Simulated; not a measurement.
# TiO2 monolayer (1T): phonons and vibrational spectra, part 2 of 3

How does TiO2 monolayer (1T) vibrate, and is this structure a minimum?

DFT PBE, scalar-relativistic, plane waves, PAW.

So far. Step 4 (Relaxing to small forces for the phonons): The largest force component left is 0.25 meV/Å, within the tolerances set.

## 5. Modes at Γ

The zone centre comes first: it holds the modes that light can see, as far as symmetry allows. The response to a homogeneous field gives the Born charges and the dielectric tensor, and its change with displacement the Raman tensors.

File input.yaml:

```yaml
crystal:
  lattice:
    - [2.9894192626, 0.0, 0.0]
    - [-1.4947096313, 2.588913024, 0.0]
    - [0.0, 0.0, 28.308]
  atoms:
    - { symbol: Ti, position: [0.0, 0.0, 0.3532570298] }
    - { symbol: O, position: [0.3333333333, 0.6666666667, 0.3873407215] }
    - { symbol: O, position: [0.6666666667, 0.3333333333, 0.3191733381] }
  periodic: [true, true, false]
kpoints:
  mp_grid: { grid: [12, 12, 1] }
hamiltonian:
  xc: pbe
scf:
  occupations: { method: fixed }
output:
  eigenvalues: true
phonons:
  method: dfpt
  dielectric: true
  raman: true
```

The run is started by

```sh
$ dft run input.yaml --threads 8 --pin off --max-ram 14336MiB --backend cpu --events-out ev --progress --plain --runs-dir out
```

Numbers of over 12 decimals in the logs are rounded to 6 here.

Log:

```text
Warning: phonons.dielectric: true without phonons.rigid_motions: the static dielectric tensor ε⁰ will be withheld (ε∞, Z* and the rows of modes are given); for a crystal or a slab, whose only rigid motions are the translations, set phonons.rigid_motions: translations
Warning: crystal.symmetry: narrowed to the stabiliser of the run's FFT grids — unitary ops 12 → 6. A phonons.method: dfpt run fills in the rows of the dynamical matrix that it does not solve by its symmetry operations, which is exact only for operations that map its FFT grids onto themselves: filled in by any other, the frequencies could depend on the order in which like atoms are typed, or, by more than the grids' own error, on where the crystal sits among the grids' points. Excluded: 6 operations. The run can therefore solve more perturbations, solve them on more k-points, or both, and cost more. [rest of the remark cut]
[...]
Crystal: 3 atoms, lattice volume = 219.085 Å³
Basis set: ecut = 420 eV, 4187 PW (Γ), exchange–correlation on 40×40×384 points (8 copies of the dense FFT grid, shifted against one another)
Bands: 16, of which v1, the nominal top of the filled ones, is band 12 counted from 1 (11 counted from 0)
Symmetry: 12 space group operations
k-points: 43 of 144 (irreducible under 2 space group operations, time reversal used)
[...]
SCF iter   1: F=—  HF=-3638.318531 eV  |F-HF|=—  |Δ(HF+E_count)|=         —  Δρ=2.17e-3  dr2=3.85e-3  ethr=1.77e-3  ⟨swp⟩=6.3  Hψ=4175  notcnv=0  defer=64
[...]
SCF iter   9: F=-3638.318387 eV  HF=-3638.318387 eV  |F-HF|=5.55e-11  |Δ(HF+E_count)|=  1.98e-10  Δρ=1.84e-7  dr2=3.42e-11  ethr=1.00e-12  ⟨swp⟩=17.1  Hψ=7107  notcnv=0
SCF 1 converged in 9 iterations: F = -3638.318387 eV  dr2 = 3.42e-11
[...]
DFPT response loops at Γ: preconditioner auto → none (the input reference at scf.mixing.eps_inf says where Resta's filter doesn't serve); β = 0.50; Broyden in place of MSR1
── the response to a field inside a basis, on 18×18×2 k-points: an SCF that follows is theirs, and a resumed run solves both again ──
Bands: 13, of which v1, the nominal top of the filled ones, is band 12 counted from 1 (11 counted from 0)
k-points: 171 of 648 (irreducible under 2 space group operations, time reversal used)
[...]
Eigensolver: Dense (171 Hₖ)
SCF iter   1: F=—  HF=-3638.319089 eV  |F-HF|=—  |Δ(HF+E_count)|=         —  Δρ=1.78e-4  dr2=1.38e-5  ethr=1.00e-1
[...]
SCF iter   6: F=-3638.319092 eV  HF=-3638.319092 eV  |F-HF|=1.09e-11  |Δ(HF+E_count)|=   4.07e-9  Δρ=1.37e-7  dr2=2.15e-11  ethr=1.57e-11
SCF 1 converged in 6 iterations: F = -3638.319092 eV  dr2 = 2.15e-11
[...]
SCF converged after 9 iterations
Free energy (F): -3638.318387 eV
[...]
Internal energy: -3638.318387 eV  (E = F + TS)
E sigma→0 (E₀):  -3638.318387 eV
Fermi energy:    -8.307687 eV
[...]
--- Band table (eV; the first three rows and the last of 43) ---
  k-point 0: bands = [... 8 lower, -11.9082, -8.9351, -8.4712, -8.4712, -5.5804, -5.5804, -3.8743, -1.3977]
  k-point 1: bands = [... 8 lower, -11.8277, -8.8789, -8.7338, -8.6256, -5.4807, -5.4140, -3.9013, -1.6472]
  k-point 2: bands = [... 8 lower, -11.5624, -9.6225, -8.9632, -8.4798, -5.3112, -5.0555, -3.9935, -2.0954]
  k-point 42: bands = [... 8 lower, -10.7830, -10.0706, -9.9237, -8.8174, -5.0955, -4.4874, -4.3766, -2.0475]
--- Phonons (Γ-DFPT): 6 representative perturbations + reference, on 43 of 144 k-points (Σ response iterations 29) ---
  ASR residual: 2.272e-4 → 0.000e0 eV/Å²; symmetrization residual: 1.473e-5 eV/Å²
  The last average, over the group as it would stand without the narrowing to the FFT grids, took up to 3.588e-6 eV/Å² of the zone centre's force constants
  ASR residual per site (eV/Å²): 6.95e-5 2.23e-4 2.27e-4
  Γ frequencies (cm⁻¹): 0.00 0.00 0.00 113.24 113.24 480.22 480.22 576.97 617.41
  ε∞ (high-frequency dielectric tensor):
        2.005440     0.000000     0.000000
        0.000000     2.005440     0.000000
        0.000000     0.000000     1.106299
  α∞ (the layer's polarisability for a field applied outside it; Å, Gaussian; ε∞ is over the cell's 28.308 Å):
        2.264934     0.000000     0.000000
        0.000000     2.264934     0.000000
        0.000000     0.000000     0.239457
  ε⁰ (static dielectric tensor): not given — the deck does not say what the cell's rigid motions are, and on a molecule in a box or a wire the rigid rotations would enter the sum over the modes at Γ. For a crystal or a slab, whose only rigid motions are the translations, set phonons.rigid_motions: translations.
  Born effective charges Z* (e; rows j = field, columns β = displacement):
    site 0:
         7.03189    0.00000   -0.00000
        -0.00000    7.03189    0.00000
         0.00000    0.00000    0.69794
    site 1:
        -3.51594    0.00000    0.00000
         0.00000   -3.51594   -0.00000
        -0.00000   -0.00000   -0.34897
    site 2:
        -3.51594   -0.00000    0.00000
         0.00000   -3.51594   -0.00000
         0.00000   -0.00000   -0.34897
  Z* charge neutrality: 1.768e-3 e pre-enforcement
  solved inside a basis spanned on kpoints, on 18×18×2 k-points: ε∞ is read to err by 4.7e-3, Z* by 2.5e-2 e (field_mesh: kpoints solves on kpoints); Z* is corrected for what the basis lacks
  Raman tensors (in the event stream and the table raman_tensors.tsv): an entry may err by 1.0e-1 Å², one of the second-order susceptibility by 3.3e-21 pm/V (basis, points and sum rule); their sum over the sites missed zero by 1.776e-15 Å² ahead of its enforcement
  optical modes at Γ without the LO–TO term, one row a degenerate level:
      ω (cm⁻¹)  modes    IR ((D/Å)²/amu)  static Raman (Å⁴/amu)  depolarisation
        113.24      2           118.9689                 0.0000               —
        480.22      2             0.0000               205.2209           0.750
        576.97      1             0.0000                85.6685           0.098
        617.41      1             0.5860                 0.0000               —
```

The job ended after 2.2 min (8 threads of Arm Neoverse V2, shared host; peak memory 2.8 GiB; 17 min of CPU time).

In the SCF lines HF is the Harris–Foulkes energy and dr2 the Hartree energy of the density residual, in eV; the loop may stop once dr2 is under the threshold and the program's other checks hold. Hψ counts applications of the Hamiltonian.

Numbers from this step:

```
sum-rule residual before enforcement                    : 2.27e-4 eV/Å²
miss of the charge sum rule                             : 0.001768 e
estimated error of the dielectric tensor                : 0.004736
estimated error of the Born charges                     : 0.02503 e
point group                                             : -3m
highest optical mode at the zone centre (no LO-TO term) : 617.4 cm⁻¹
lowest optical zone-centre mode                         : 113.2 cm⁻¹
largest Born charge (third of the trace)                : 4.921 e
```

Without the LO-TO term. Patterns of degenerate modes are one choice out of their space. Modes at Γ, with each element's share of the kinetic energy:

```
mode  frequency (cm⁻¹)  symmetry  Ti %  O %
   1               0.0  acoustic    60   40
   2               0.0  acoustic    60   40
   3               0.0  acoustic    60   40
   4             113.2        Eu    40   60
   5             113.2        Eu    40   60
   6             480.2        Eg     0  100
   7             480.2        Eg     0  100
   8             577.0       A1g     0  100
   9             617.4       A2u    40   60
```

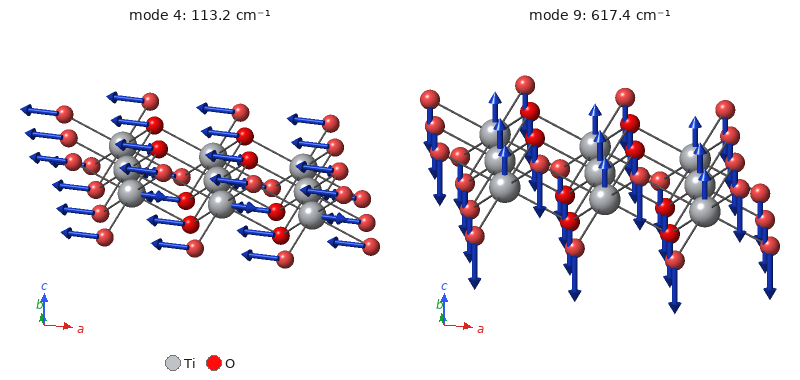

Displacement patterns of modes 4 and 9 at Γ; arrows are exaggerated. 2×2×1 cells are drawn. Some periodic images of atoms are drawn too.

High-frequency dielectric tensor, averaged over the cell of height 28.3 Å or as lengthened by the program, vacuum included. Tensor:

|  | x | y | z |
| --- | --- | --- | --- |
| x | 2.005 | 0 | 0 |
| y | 0 | 2.005 | 0 |
| z | 0 | 0 | 1.106 |

Born charge (rows field, columns displacement) (e), principal values of the symmetric part by kind of site:

```csv
atom,atoms with these values,low,middle,high,mean
Ti1,1,0.70,7.03,7.03,4.92
O2,2,-3.52,-3.52,-0.35,-2.46
```

In full for O2:

```
-3.52  0.00  0.00
 0.00 -3.52  0.00
 0.00  0.00 -0.35
```

Transverse modes. Lines of the infrared spectrum (strongest = 100):

```
position (cm⁻¹)  label  relative intensity
            113     Eu                 100
            480     Eg                 0.0
            577    A1g                 0.0
            617    A2u                 0.5
```

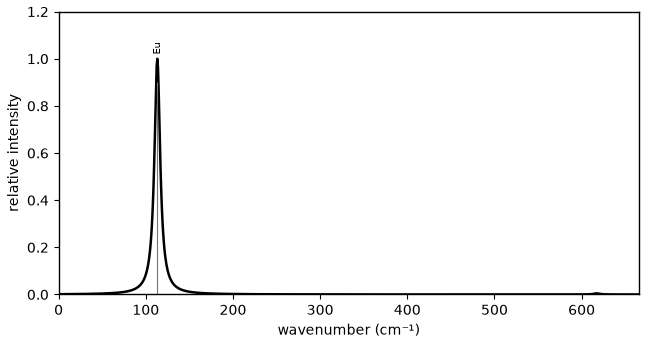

The infrared spectrum, broadened with Lorentzians of width 8 cm⁻¹; bars mark the lines.

Activity x (w_L - w)^4 (n + 1)/w, 532 nm, 300 K. Raman lines, with heights relative to the strongest:

```
position (cm⁻¹)  label  relative intensity
            113     Eu                 0.0
            480     Eg                 100
            577    A1g                  33
            617    A2u                 0.0
```

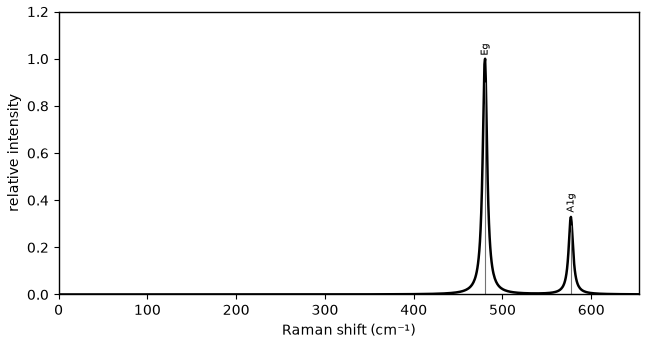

The Raman spectrum, broadened with Lorentzians of width 6 cm⁻¹; bars mark the lines.

Before it was imposed, the acoustic sum rule was missed by 2.3e-4 eV/Å² and the charge sum rule by 0.0018 e. Small misses are needed for a sound result but don't prove that mesh and cutoff are converged. The lowest optical mode is real, 113 cm⁻¹.

## 6. Response at finite wavevector

Stability and thermal properties need the whole zone. Linear response on a 6×6×1 q mesh gives force constants as far as a supercell of that size would, and the tensors from the zone-centre run are typed in so that the long-range dipole term is interpolated apart.

input.yaml, the sections that differ from step 5:

```yaml
phonons:
  method: dfpt
  qmesh: [6, 6, 1]
  temperatures: { t_max: 1000, t_step: 50 }
  qpath:
    path:
      - [0.0, 0.0, 0.0]
      - [0.5, 0.0, 0.0]
      - [0.33333333, 0.33333333, 0.0]
      - [0.0, 0.0, 0.0]
    npoints: 10
  isolated: true
  non_analytic_term:
    high_frequency_dielectric_tensor: [[2.0054, 0.0, 0.0], [0.0, 2.0054, 0.0], [0.0, 0.0, 1.1063]]
    born_effective_charges:
      - { species: Ti, tensor: [[7.0319, 0.0, 0.0], [0.0, 7.0319, 0.0], [0.0, 0.0, 0.6979]] }
      - { species: O, tensor: [[-3.5159, 0.0, 0.0], [0.0, -3.5159, 0.0], [0.0, 0.0, -0.349]] }
      - { species: O, tensor: [[-3.5159, 0.0, 0.0], [0.0, -3.5159, 0.0], [0.0, 0.0, -0.349]] }
    source: "zone-centre run at this cell"
# crystal, kpoints, hamiltonian, scf, output: as in step 5
```

Log:

```text
Warning: phonons: the dynamical matrix that this run interpolates holds no multipole term above the dipole-dipole one, and a site of this crystal is no centre of inversion, so its interpolated transverse optical and acoustic branches and sound speeds can stay off near Gamma, and the density of states and the thermodynamics with them. What a run solves at a wave vector of phonons.qpoints, Gamma apart, where the deck admits one, is free of this, and under fd what a larger phonons.supercell samples
[...]
Crystal: 3 atoms, lattice volume = 219.085 Å³
Basis set: ecut = 420 eV, 4187 PW (Γ), exchange–correlation on 40×40×384 points (8 copies of the dense FFT grid, shifted against one another)
Bands: 16, of which v1, the nominal top of the filled ones, is band 12 counted from 1 (11 counted from 0)
Symmetry: 12 space group operations
k-points: 19 of 144 (irreducible under 6 space group operations, time reversal used)
[...]
SCF iter   1: F=—  HF=-3638.318509 eV  |F-HF|=—  |Δ(HF+E_count)|=         —  Δρ=2.18e-3  dr2=4.00e-3  ethr=1.77e-3  ⟨swp⟩=6.1  Hψ=1809  notcnv=0  defer=31
[...]
SCF iter  10: F=-3638.318387 eV  HF=-3638.318387 eV  |F-HF|=3.64e-11  |Δ(HF+E_count)|=  5.46e-11  Δρ=2.49e-8  dr2=1.07e-12  ethr=1.00e-12  ⟨swp⟩=16.5  Hψ=2559  notcnv=0
SCF 1 converged in 10 iterations: F = -3638.318387 eV  dr2 = 1.07e-12
[...]
NSCF: frozen V_eff on 19 k-points
[...]
DFPT response loops at q = (0, 0, 0) (fractional): preconditioner auto → none (the input reference at scf.mixing.eps_inf says where Resta's filter doesn't serve); β = 0.50; Broyden in place of MSR1
[...]
SCF converged after 10 iterations
Free energy (F): -3638.318387 eV
[...]
Internal energy: -3638.318387 eV  (E = F + TS)
E sigma→0 (E₀):  -3638.318387 eV
Fermi energy:    -8.307678 eV
[...]
--- Band table (eV; the first three rows and the last of 19) ---
  k-point 0: bands = [... 8 lower, -11.9082, -8.9351, -8.4712, -8.4712, -5.5804, -5.5804, -3.8743, -1.3977]
  k-point 1: bands = [... 8 lower, -11.8277, -8.8789, -8.7338, -8.6256, -5.4807, -5.4140, -3.9013, -1.6472]
  k-point 2: bands = [... 8 lower, -11.5624, -9.6225, -8.9632, -8.4798, -5.3112, -5.0555, -3.9935, -2.0954]
  k-point 18: bands = [... 8 lower, -11.0600, -9.7211, -9.7211, -9.3598, -5.3714, -4.3059, -4.3059, -2.0043]
--- Phonons (Γ-DFPT): 6 representative perturbations + reference (Σ response iterations 32) ---
  ASR residual: 2.921e-5 → 0.000e0 eV/Å²; symmetrization residual: 6.528e-6 eV/Å²
[...]
ASR residual per site (eV/Å²): 2.14e-5 2.88e-5 2.92e-5
  Γ frequencies (cm⁻¹): 0.00 0.00 0.00 113.24 113.24 480.22 480.22 576.97 617.41
--- Phonons (arbitrary-q DFPT): 7 irreducible q on the 6×6×1 mesh ---
  q = [0.0000, 0.0000, 0.0000] (star 1, of the zone-centre solve; hermiticity 4.86e-7, symmetrization 4.13e-13, taken by the last average 1.22e-8): -0.00 -0.00 -0.00 113.24 113.24 480.22 480.22 576.97 617.41
  q = [0.0000, 0.1667, 0.0000] (star 6, 9 solved perturbations on 78 of 144 k-point pairs; hermiticity 4.44e-7, symmetrization 1.99e-9, taken by the last average 1.05e-7): 33.82 68.32 188.96 196.35 448.87 465.42 560.00 568.09 672.39
[...]
q = [0.1667, 0.1667, 0.0000] (star 6, 6 solved perturbations in 666 linear systems a pass and spin channel, the states on 144 of 144 k-point pairs; hermiticity 2.26e-7, symmetrization 7.01e-11, taken by the last average 4.18e-8): 37.55 103.79 280.18 297.48 383.26 452.36 538.71 551.71 665.74
[...]
sum rule: each row above includes the acoustic sum rule's correction from the zone centre's row sums; it moved no ω² by more than (0.70 cm⁻¹)²
  mesh force constants: q→R imaginary residual 1.54e-18; ASR residual 2.921e-5 → 0.000e0 eV/Å²; symmetrization residual 7.303e-15 eV/Å²
  interpolated dispersion: 31 rows × 9 modes
  density of states and harmonic sums: on the 24×24×1 q-mesh, interpolated from the force constants of a 6×6×1 supercell (with the dipole–dipole term of supplied tensors)
  largest difference from the sums on the solved wave vectors: F 7.56e-4 eV, S 1.79e-6 and C_V 1.26e-6 eV/K
  zero-point energy: 0.203421 eV/cell   skipped modes (ω ≤ 0): 40, of them read as no rigid motion or as one in doubt: 37 (6.285e-1 modes/cell left out, lowest -131.08 cm⁻¹)   left out of the sums: 7.04e-2 of the cell's modes: C_V's classical limit lies that fraction below 3 k_B per atom; for a crystal, a wire or a layer, F and S can be off by more, and a phonons.interpolated_qmesh denser along its periods is the remedy for the sampling
```

Elapsed: 2.6 min, on 8 threads; peak memory 1.5 GiB.

This step gave:

| Quantity | Value |
| --- | --- |
| sum-rule residual before enforcement | 2.92e-5 eV/Å² |
| lowest frequency on the path | -131.1 cm⁻¹ |
| highest frequency on the path or at a solved wavevector | 683.7 cm⁻¹ |
| lowest mode on the q mesh (acoustic modes at Γ apart) | -131.1 cm⁻¹ |

Frequencies (cm⁻¹) solved at each irreducible wavevector; negative means imaginary. Frequencies by wavevector, by row:

| q in reciprocal lattice units | star | mode 1 | mode 2 | mode 3 | mode 4 | mode 5 | mode 6 | mode 7 | mode 8 | mode 9 |
| --- | --- | --- | --- | --- | --- | --- | --- | --- | --- | --- |
| 0 0 0 | 1 | 0 | 0 | 0 | 113.2 | 113.2 | 480.2 | 480.2 | 577 | 617.4 |
| 0 0.1667 0 | 6 | 33.8 | 68.3 | 189 | 196.3 | 448.9 | 465.4 | 560 | 568.1 | 672.4 |
| 0 0.3333 0 | 6 | 45.5 | 70.3 | 255.8 | 306.4 | 421.3 | 432.1 | 515.9 | 556.6 | 665.9 |
| 0 -0.5 0 | 3 | -115 | -19.9 | 245.2 | 380 | 389.2 | 451.8 | 501.3 | 577.1 | 635.5 |
| 0.1667 0.1667 0 | 6 | 37.5 | 103.8 | 280.2 | 297.5 | 383.3 | 452.4 | 538.7 | 551.7 | 665.7 |
| 0.1667 0.3333 0 | 12 | -106.4 | 172.8 | 276.8 | 353.4 | 384.9 | 470.6 | 508.3 | 549.3 | 634.7 |
| 0.3333 0.3333 0 | 2 | -131.1 | 286.5 | 286.5 | 318.6 | 438.7 | 438.7 | 522.2 | 522.2 | 618.2 |

(Continued in part 3 of 3.)

[Logs are printed without paths, hosts, clocks, repeated set-up lines and the standing remarks that a program may print on its own settings, such as how far it seeks lower states.]

[Hosts, paths, dates, database ids (printed as entryN), source tags and the programs' standing remarks are cut or masked in the printed files.]
